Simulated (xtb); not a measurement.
# Frequency calculation of C₃H₁₀ClHfNOS (part 1 of 2)

The run: frequency calculation of C₃H₁₀ClHfNOS. Method and program: GFN2-xTB (xtb 6.7.1 later snapshot).

The geometry was optimised with GFN2-xTB.

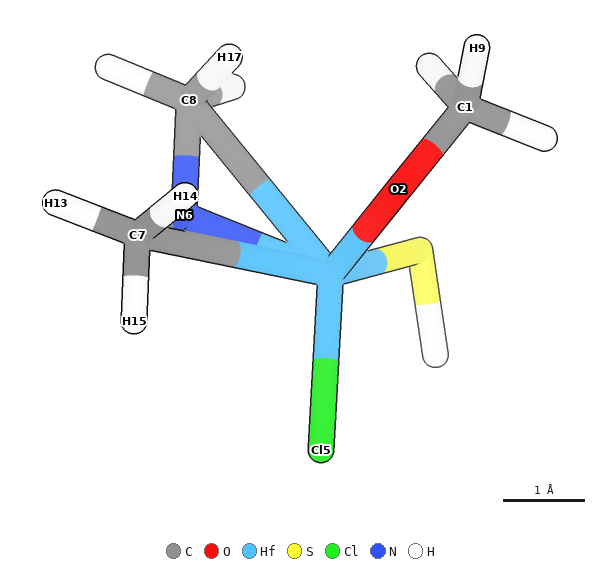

The structure (stick view, seen at a tilt; atoms are numbered from 1 in the order of the input). Sticks mark near contacts.

## The input (mol.xyz)
```
18

C     -1.041307     1.989793     0.916264
O      0.062056     1.642798     0.134069
Hf    -0.168948     0.335689    -1.162081
S     -2.560863     0.055648    -1.561002
Cl     1.007422     0.774123    -3.075121
N      0.600792    -1.275015    -0.314139
C      2.026856    -1.012681    -0.134700
C     -0.037330    -1.489136     0.978784
H     -0.695682     2.483567     1.832572
H     -1.623013     1.094666     1.200986
H     -1.699004     2.690345     0.379912
H     -2.458582     0.223103    -2.878324
H      2.516298    -1.871202     0.343098
H      2.196840    -0.121864     0.502546
H      2.491731    -0.856737    -1.114662
H      0.318728    -2.423534     1.431524
H      0.185954    -0.666516     1.683259
H     -1.122047    -1.573149     0.837116
```

## File xcontrol
```
$chrg 0
$spin 0
$hess
   sccacc=100
$end
```

Hardware: 1 thread of Arm Neoverse V2, 24 GiB of memory available, shared host.

Run as:
```bash
xtb mol.xyz -I xcontrol --hess | tee mol.out
```

## What the program printed
```
* xtb version 6.7.1
   ID    Z sym.   atoms
    1    6 C      1, 7, 8
    2    8 O      2
    3   72 Hf     3
    4   16 S      4
    5   17 Cl     5
    6    7 N      6
    7    1 H      9-18

           -------------------------------------------------
          |                Calculation Setup                |
           -------------------------------------------------

          program call               : xtb mol.xyz -I xcontrol --hess
          coordinate file            : mol.xyz
          omp threads                :                     1

           -------------------------------------------------
          |                 G F N 2 - x T B                 |
           -------------------------------------------------

      * Hamiltonian:
        H0-scaling (s, p, d)           1.850000    2.230000    2.230000
        zeta-weighting                 0.500000
      * Dispersion:
        s8                             2.700000
        a1                             0.520000
        a2                             5.000000
        s9                             5.000000
      * Repulsion:
        kExp                           1.500000    1.000000
        rExp                           1.000000
      * Coulomb:
        alpha                          2.000000
        third order                    shell-resolved
        anisotropic                    true
        a3                             3.000000
        a5                             4.000000
        cn-shift                       1.200000
        cn-exp                         4.000000
        max-rad                        5.000000

          ...................................................
          :                      SETUP                      :
          :.................................................:
          :  # basis functions                  60          :
          :  # atomic orbitals                  57          :
          :  # shells                           29          :
          :  # electrons                        50          :
          :  max. iterations                   250          :
          :  Hamiltonian                  GFN2-xTB          :
          :  restarted?                      false          :
          :  GBSA solvation                  false          :
          :  PC potential                    false          :
          :  electronic temp.          300.0000000     K    :
          :  accuracy                    1.0000000          :
          :  -> integral cutoff          0.2500000E+02      :
          :  -> integral neglect         0.1000000E-07      :
          :  -> SCF convergence          0.1000000E-05 Eh   :
          :  -> wf. convergence          0.1000000E-03 e    :
          :  Broyden damping             0.4000000          :
          :  net charge                          0          :
          :  unpaired electrons                  0          :
          ...................................................

 iter      E             dE          RMSdq      gap      omega  full diag
   1    -14.7922988 -0.147923E+02  0.228E+01    0.29       0.0  T
   2    -23.3390356 -0.854674E+01  0.188E+01    2.29       1.0  T
   3    -25.7024757 -0.236344E+01  0.117E+01    3.74       1.0  T
   4    -27.3678726 -0.166540E+01  0.817E+00    3.07       1.0  T
   5    -27.1454581  0.222415E+00  0.775E+00    4.24       1.0  T
   6    -28.1099143 -0.964456E+00  0.252E+00    1.72       1.0  T
   7    -28.1133283 -0.341399E-02  0.260E+00    1.63       1.0  T
   8    -28.0690170  0.443112E-01  0.188E+00    2.38       1.0  T
   9    -28.1069237 -0.379066E-01  0.938E-01    2.39       1.0  T
  10    -28.1229914 -0.160677E-01  0.245E-01    2.09       1.0  T
  11    -28.1232561 -0.264739E-03  0.113E-01    2.08       1.0  T
  12    -28.1228149  0.441240E-03  0.193E-01    2.01       1.0  T
  13    -28.1232771 -0.462180E-03  0.486E-02    2.09       1.0  T
  14    -28.1232687  0.832779E-05  0.310E-02    2.09       1.0  T
  15    -28.1232704 -0.170386E-05  0.206E-02    2.08       1.1  T
  16    -28.1232777 -0.726015E-05  0.293E-03    2.09       8.1  T
  17    -28.1232777 -0.432019E-07  0.224E-03    2.09      10.5  T
  18    -28.1232778 -0.546259E-07  0.669E-04    2.09      35.2  T
  19    -28.1232778  0.341956E-09  0.478E-04    2.09      49.3  T

   *** convergence criteria satisfied after 19 iterations ***

         #    Occupation            Energy/Eh            Energy/eV
      -------------------------------------------------------------
         1        2.0000           -1.0658507             -29.0033
       ...           ...                  ...                  ...
        19        2.0000           -0.4314227             -11.7396
        20        2.0000           -0.4266086             -11.6086
        21        2.0000           -0.4245368             -11.5522
        22        2.0000           -0.4203875             -11.4393
        23        2.0000           -0.3989685             -10.8565
        24        2.0000           -0.3805760             -10.3560
        25        2.0000           -0.3663580              -9.9691 (HOMO)
        26                         -0.2896967              -7.8830 (LUMO)
        27                         -0.2837145              -7.7203
        28                         -0.2784039              -7.5758
        29                         -0.2588241              -7.0430
        30                         -0.2353803              -6.4050
       ...                                ...                  ...
        57                          1.1959651              32.5439
      -------------------------------------------------------------
                  HL-Gap            0.0766613 Eh            2.0861 eV
             Fermi-level           -0.3280274 Eh           -8.9261 eV

 SCC (total)                   0 d,  0 h,  0 min,  0.015 sec
 SCC setup                      ...        0 min,  0.000 sec (  0.479%)
 Dispersion                     ...        0 min,  0.000 sec (  0.404%)
 classical contributions        ...        0 min,  0.000 sec (  0.078%)
 integral evaluation            ...        0 min,  0.002 sec ( 10.986%)
 iterations                     ...        0 min,  0.010 sec ( 65.502%)
 molecular gradient             ...        0 min,  0.003 sec ( 22.035%)
 printout                       ...        0 min,  0.000 sec (  0.450%)

         :::::::::::::::::::::::::::::::::::::::::::::::::::::
         ::                     SUMMARY                     ::
         :::::::::::::::::::::::::::::::::::::::::::::::::::::
         :: total energy             -27.914613917279 Eh    ::
         :: gradient norm              0.000046876061 Eh/a0 ::
         :: HOMO-LUMO gap              2.086060180563 eV    ::
         ::.................................................::
         :: SCC energy               -28.123141287023 Eh    ::
         :: -> isotropic ES            0.047342707456 Eh    ::
         :: -> anisotropic ES         -0.001291942914 Eh    ::
         :: -> anisotropic XC          0.007105584073 Eh    ::
         :: -> dispersion             -0.014378487378 Eh    ::
         :: repulsion energy           0.208527369744 Eh    ::
         :: add. restraining           0.000000000000 Eh    ::
         :: total charge              -0.000000000000 e     ::
         :::::::::::::::::::::::::::::::::::::::::::::::::::::

           -------------------------------------------------
          |                Numerical Hessian                |
           -------------------------------------------------
step length          :   0.00500
SCC accuracy         : 100.00000
Hessian scale factor :   1.00000
frozen atoms in %    :   0.00000    0
RMS gradient         :   0.00005
estimated CPU  time      0.01 min

writing file <hessian>, containing the non-mass-weighted Hessian matrix in atomic units (Eₕ/Bohr²).

 projected vibrational frequencies (cm⁻¹)
eigval :       -0.00    -0.00    -0.00     0.00     0.00     0.00
eigval :       45.49    53.75    59.56    68.91    80.87    98.87
eigval :      114.57   126.85   135.45   183.32   186.10   194.38
eigval :      239.08   255.77   271.63   291.92   408.67   470.33
eigval :      486.06   538.63   944.68  1029.20  1060.60  1079.02
eigval :     1104.79  1118.03  1119.33  1125.27  1203.30  1387.88
eigval :     1402.19  1404.81  1444.50  1454.80  1462.67  1473.19
eigval :     1481.50  1484.21  2407.10  2761.65  2790.79  2804.45
eigval :     2857.10  2898.46  2902.08  2911.29  2912.55  2931.92
           -------------------------------------------------
          |                Property Printout                |
           -------------------------------------------------

    * Orbital Energies and Occupations

         #    Occupation            Energy/Eh            Energy/eV
      -------------------------------------------------------------
         1        2.0000           -1.0658546             -29.0034
       ...           ...                  ...                  ...
        13        2.0000           -0.5276948             -14.3593
        14        2.0000           -0.4952959             -13.4777
        15        2.0000           -0.4911773             -13.3656
        16        2.0000           -0.4866764             -13.2431
        17        2.0000           -0.4781505             -13.0111
        18        2.0000           -0.4375664             -11.9068
        19        2.0000           -0.4314247             -11.7397
        20        2.0000           -0.4266097             -11.6086
        21        2.0000           -0.4245380             -11.5523
        22        2.0000           -0.4203896             -11.4394
        23        2.0000           -0.3989694             -10.8565
        24        2.0000           -0.3805763             -10.3560
        25        2.0000           -0.3663601              -9.9692 (HOMO)
        26                         -0.2897068              -7.8833 (LUMO)
        27                         -0.2837243              -7.7205
        28                         -0.2784137              -7.5760
        29                         -0.2588335              -7.0432
        30                         -0.2353891              -6.4053
        31                         -0.1576318              -4.2894
        32                         -0.0491612              -1.3377
        33                         -0.0142972              -0.3890
        34                         -0.0125027              -0.3402
        35                          0.0059146               0.1609
        36                          0.0313022               0.8518
       ...                                ...                  ...
        57                          1.1959555              32.5436
      -------------------------------------------------------------
                  HL-Gap            0.0766533 Eh            2.0858 eV
             Fermi-level           -0.3280335 Eh           -8.9262 eV

     #   Z          covCN         q      C6AA      α(0)
     1   6          4.062     0.062    19.463     6.267
     2   8          1.550    -0.490    22.753     6.435
     3  72          4.305     0.964   133.525    16.909
     4  16          1.722    -0.475   162.299    21.444
     5  17          0.731    -0.404   112.051    16.191
     6   7          2.560    -0.323    28.336     7.906
     7   6          4.162    -0.040    21.193     6.538
     8   6          4.111    -0.037    21.142     6.531
     9   1          0.924     0.053     2.279     2.361
    10   1          0.924     0.054     2.273     2.358
    11   1          0.923     0.055     2.260     2.351
    12   1          0.925     0.170     1.263     1.757
    13   1          0.924     0.063     2.168     2.303
    14   1          0.923     0.066     2.130     2.283
    15   1          0.925     0.085     1.932     2.174
    16   1          0.924     0.063     2.160     2.299
    17   1          0.922     0.060     2.201     2.320
    18   1          0.924     0.074     2.040     2.234

 Mol. C6AA /au·bohr⁶  :       5291.732775
 Mol. C8AA /au·bohr⁸  :     240231.078243
 Mol. α(0) /au        :        110.659637

Wiberg/Mayer (AO) data.
largest (>0.10) Wiberg bond orders for each atom

 ---------------------------------------------------------------------------
     #   Z sym  total        # sym  WBO       # sym  WBO       # sym  WBO
```
